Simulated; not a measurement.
# C3H2F4 (SMILES F/C=C/C(F)(F)F) at BCCD(T)/6-31G(d) (spherical functions)

What is the vertical singlet–triplet gap of C3H2F4 at BCCD(T)/6-31G* (spherical functions)? 

Program for the calculation: unnamed code.

62 further runs of the same task are left out: 62 set aside as unsound or not needed.

## 1. The structure to begin with

C3H2F4: 9 atoms, total charge 0, spin state singlet. As SMILES, `F/C=C/C(F)(F)F`. Geometry: relaxed at PBE0-D4/def2-TZVP.

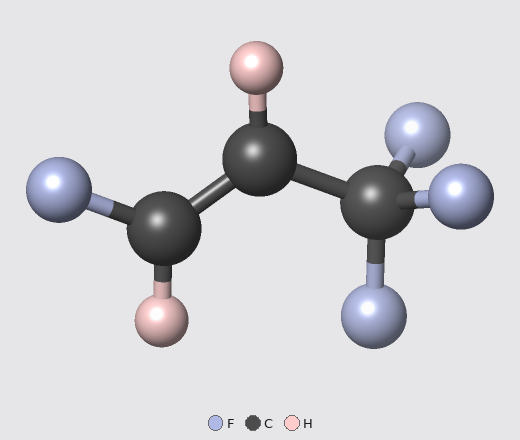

The structure, seen from a chosen angle (fluorine light blue, carbon dark grey, hydrogen pink).

## 2. A single-point energy at BCCD(T)/6-31G(d) (spherical functions)

job.yaml

```yaml
crystal:
  periodic: [false, false, false]
  atoms:
    - {symbol: F, position_ang: [0.590290, -2.058840, 1.419150]}
    - {symbol: C, position_ang: [0.552520, -1.156780, 0.448730]}
    - {symbol: C, position_ang: [-0.245360, -0.108770, 0.511630]}
    - {symbol: C, position_ang: [-0.289000, 0.902920, -0.574830]}
    - {symbol: F, position_ang: [-1.519290, 1.000270, -1.099280]}
    - {symbol: F, position_ang: [0.030820, 2.122030, -0.117010]}
    - {symbol: F, position_ang: [0.551000, 0.620850, -1.578300]}
    - {symbol: H, position_ang: [1.230340, -1.380110, -0.366320]}
    - {symbol: H, position_ang: [-0.901340, 0.058430, 1.356220]}
basis:
  gaussian: {orbitals: 6-31G_st_-spherical.json}
correlation: {method: bccd_t, frozen_orbitals: {C: 1, F: 1, H: 0}}
accuracy: high
scf: {omitted_lower_state_checks: [cluster_reference, increment]}
```

The basis set 6-31G* is read from a file made from the Basis Set Exchange's data (not shown).

Launch:

```
$ dft run job.yaml --threads 1 --pin off --max-ram 3480MiB --events-out events.jsonl --progress --plain --runs-dir runs
```

The program printed (excerpt; [...] marks lines left out):

```text
Warning: RAYON_NUM_THREADS=1 ignored (pool sized by the plan → 1); use --threads N
Functional definition: HF
  name "HF"
[...]
2386 factors; integrals over basis functions are off by at most 1.2e-8 eV
[...]
mean field -13945.79939865 eV, -512.4986750980 hartree, gradient 4.4e-8 eV, S^2 0.000000; 0 other end points of the search recorded, 0 dependent functions left out
7 core orbitals not correlated: weight in the atoms' cores, before any rotation towards them, 1.000 or more for the frozen orbitals, at most 0.000 for the correlated occupied ones
reference -13945.79939865 eV, -512.4986750980 hartree; 21, 21 occupied and 74, 74 virtual orbitals, 2386 factors
second order -28.39204071 eV of doubles, -0.00000000 eV of singles
cycle   1  -28.16746742 eV  change    2.2e-1 eV  update   1.2e-1
[...]
cycle  21  -28.97220151 eV  change   5.1e-10 eV  update   1.1e-9
perturbative correction -0.87758391 eV, -0.0322506137 hartree
Total energy: -13975.64918407 eV, -513.5956344792 hartree
Checks for a lower state left out: cluster_reference, increment
```

It took 1.8 min on 1 thread of Arm Neoverse V1, shared host; peak memory 1.3 GiB.

## 3. The triplet at the same level

input.yaml

```yaml
crystal:
  periodic: [false, false, false]
  atoms:
    - {symbol: F, position_ang: [0.590290, -2.058840, 1.419150]}
    - {symbol: C, position_ang: [0.552520, -1.156780, 0.448730]}
    - {symbol: C, position_ang: [-0.245360, -0.108770, 0.511630]}
    - {symbol: C, position_ang: [-0.289000, 0.902920, -0.574830]}
    - {symbol: F, position_ang: [-1.519290, 1.000270, -1.099280]}
    - {symbol: F, position_ang: [0.030820, 2.122030, -0.117010]}
    - {symbol: F, position_ang: [0.551000, 0.620850, -1.578300]}
    - {symbol: H, position_ang: [1.230340, -1.380110, -0.366320]}
    - {symbol: H, position_ang: [-0.901340, 0.058430, 1.356220]}
basis:
  gaussian: {orbitals: 6-31G_st_-spherical.json}
accuracy: high
scf: {omitted_lower_state_checks: [cluster_reference, increment]}
correlation: {method: bccd_t, frozen_orbitals: {C: 1, F: 1, H: 0}}
magnetization: {spin_polarized: true, initial_magnetization: 2}
```

The basis set 6-31G* is read from a file made from the Basis Set Exchange's data (not shown).

Launch:

```
$ dft run input.yaml --threads 1 --pin off --max-ram 3480MiB --events-out events.jsonl --progress --plain --runs-dir runs
```

The program printed (excerpt; [...] marks lines left out):

```text
Warning: RAYON_NUM_THREADS=1 ignored (pool sized by the plan → 1); use --threads N
Functional definition: HF
  name "HF"
[...]
2386 factors; integrals over basis functions are off by at most 1.2e-8 eV
[...]
mean field -13942.07874514 eV, -512.3619436033 hartree, gradient 1.6e-8 eV, S^2 2.020375; 0 other end points of the search recorded, 0 dependent functions left out
7 core orbitals not correlated: weight in the atoms' cores, before any rotation towards them, 1.000 or more for the frozen orbitals, at most 0.000 for the correlated occupied ones
reference -13942.07874514 eV, -512.3619436033 hartree; 22, 20 occupied and 73, 75 virtual orbitals, 2386 factors
second order -27.20230529 eV of doubles, -0.00000000 eV of singles
cycle   1  -27.21723210 eV  change   -1.5e-2 eV  update   1.2e-1
[...]
cycle  24  -27.99922484 eV  change   3.2e-10 eV  update   1.7e-9
perturbative correction -0.76900801 eV, -0.0282605233 hartree
Total energy: -13970.84697799 eV, -513.4191566610 hartree
Checks for a lower state left out: cluster_reference, increment
```

Run time: 7.3 min. Hardware: 1 thread of Arm Neoverse V1, shared host; peak memory 2.9 GiB.

## 4. Outcome

At BCCD(T)/6-31G* (spherical functions), 7 core orbitals frozen:

| quantity | value |
| --- | --- |
| singlet: total energy | -513.59563 Eh |
| singlet: correlation energy (7 core orbitals frozen) | -1097.0 mEh |
| singlet: (T) correction | -32.25 mEh |
| triplet: total energy | -513.41916 Eh |
| triplet: correlation energy (7 core orbitals frozen) | -1057.2 mEh |
| triplet: (T) correction | -28.26 mEh |
| triplet: ⟨S²⟩ of the reference determinant | 2.020 |
| vertical energy of the triplet above the singlet | 4.802 eV |

In words: At this shape the triplet lies 4.80 eV (463 kJ/mol) above the singlet. The triples (singlet) make up 2.9 % of the correlation energy. The triples (triplet) make up 2.7 % of the correlation energy.
